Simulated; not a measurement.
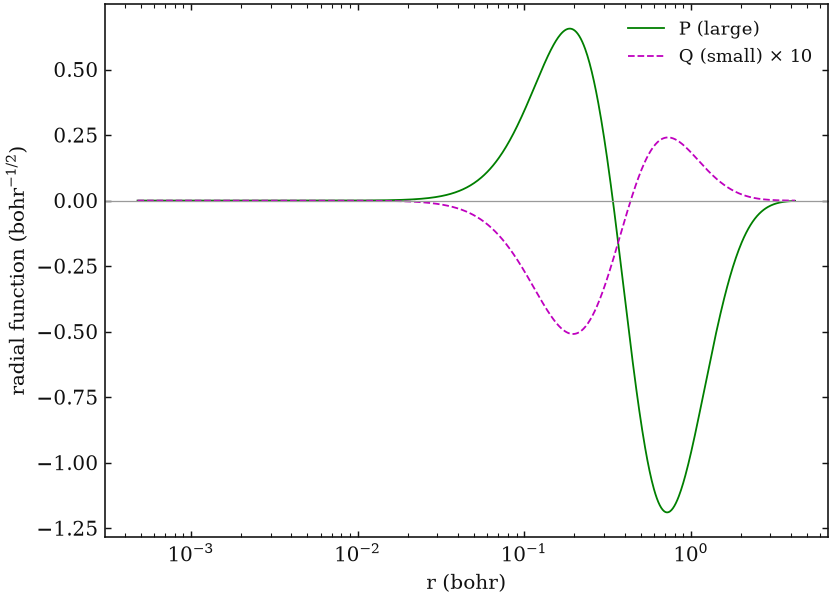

The dubnium ion Db⁷⁺; electrons: [Rn] 5f12 (5f5/2: 6, 5f7/2: 6). Level of theory: Dirac Kohn-Sham, BLYP, spin-unpolarised, spherical densities, finite nucleus. Computed with the in-house radial solver.

```
Z 105
configuration [Rn] 5f12
relativity Dirac
functional b88,lyp
spin unpolarised
j_filling energy
nucleus finite rms 5.9599 fm
c 137.035999084
```

The plot shows the large and small radial components of one occupied spinor.

### Which spinor (n, l, j) is it?

It is 5f7/2. The spinor has κ = −4: the large component has l = 3 and 1 radial node (r = 0.340 bohr), the small one has l = 4. The small component carries 0.077 % of the norm; ⟨r⟩ = 0.860 bohr and the eigenvalue is −116.1 eV. The nodes of P give n − l − 1 and its extent picks the shell; Q has as many nodes as P for κ < 0 and one more for κ > 0.

Run time: the run behind this needed 0.18 s of wall time on one thread (processor not recorded).
